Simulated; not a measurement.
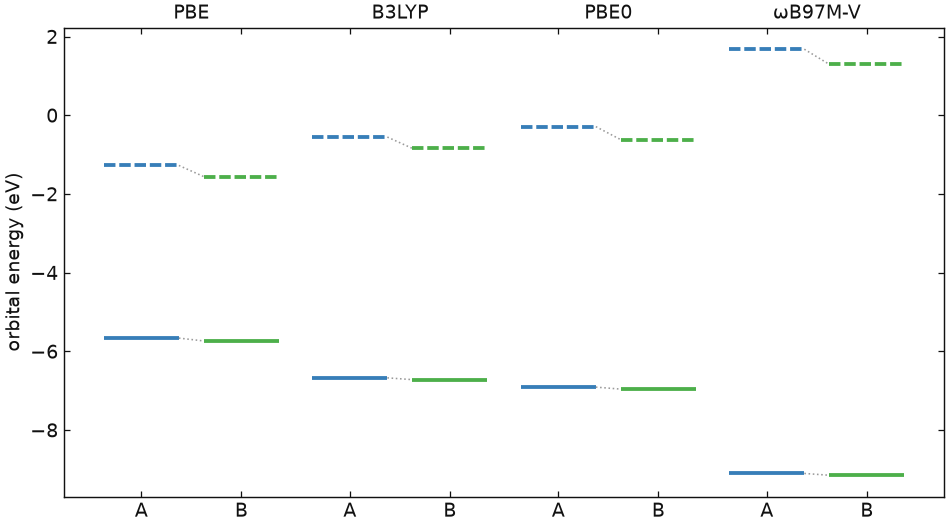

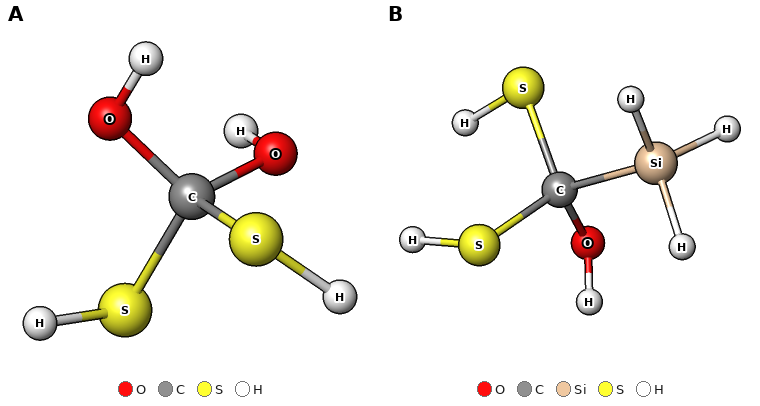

One change: A, CH₄O₂S₂ (SMILES OC(O)(S)S), becomes B, CH₆OS₂Si (SMILES OC([SiH3])(S)S). OH on C is replaced by SiH₃. HOMO (solid) and LUMO (dashed) computed in def2-TZVPP at PBE0-D4/def2-TZVP geometries, both minima by their frequencies, gas phase. Empty levels above zero depend strongly on the basis.

Q: What does the change do to HOMO and LUMO?

A: PBE: the HOMO falls by 0.07 eV, the LUMO falls by 0.29 eV, and the separation goes from 4.39 to 4.18 eV. B3LYP: the HOMO falls by 0.05 eV, the LUMO falls by 0.29 eV, and the separation goes from 6.12 to 5.88 eV. PBE0: the HOMO falls by 0.05 eV, the LUMO falls by 0.33 eV, and the separation goes from 6.62 to 6.34 eV. ωB97M-V: the HOMO falls by 0.05 eV, the LUMO falls by 0.39 eV, and the separation goes from 10.78 to 10.44 eV.

Q: Do the functionals agree on the effect?

A: They agree on the direction for both levels; the HOMO shift lies between −0.07 and −0.05 eV and the LUMO shift between −0.39 and −0.29 eV, while the separations themselves differ by up to 6.4 eV between functionals.
